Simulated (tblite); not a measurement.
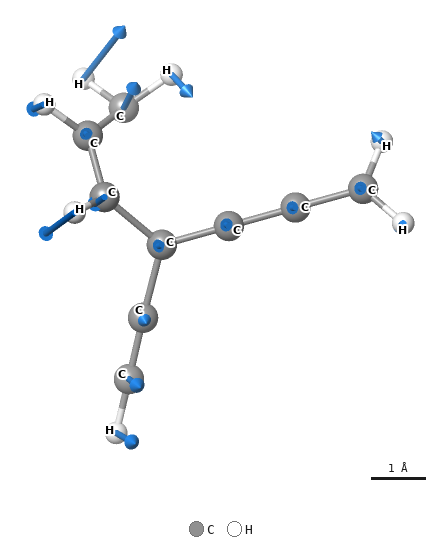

A relaxation of C$_{9}$H$_{7}$ (multiplicity 2). The starting structure is drawn; blue arrows show the displacements, at their true length. The two geometries are superimposed by the best rigid fit.

A ball-and-stick model, seen at a tilt.

The calculation used GFN2-xTB geometry optimisation, gas phase (tblite 0.8.0). 

Question: Which element moves most?

Answer: Hydrogen: up to 1.84 Å, against 0.97 Å for carbon.

Question: What happened in the run?

Answer: The largest move after the best rigid fit is that of an H atom, 1.84 Å. Largest moves by element: H 1.84 Å, C 0.97 Å. Near-neighbour distances that change, for instance: C–C 1.477 → 1.344 Å, C–C 1.326 → 1.420 Å, C–C 1.291 → 1.370 Å, C–C 1.463 → 1.388 Å. Among the angles between lasting bonds that change: C–C–H 108.7° → 120.8°, C–C–H 113.6° → 122.2°, C–C–C 122.5° → 128.3°. Among other motions, groups turn about C–C by about 60°. The energy falls by 229.6 kJ/mol in 136 geometry steps.

Timing: the GFN2-xTB geometry optimisation behind this (16 atoms in its input) took 2.2 s of wall time on one thread of Intel Xeon Platinum 8259CL, with a peak memory of 0.18 GiB. The host was shared, so the time is rough.
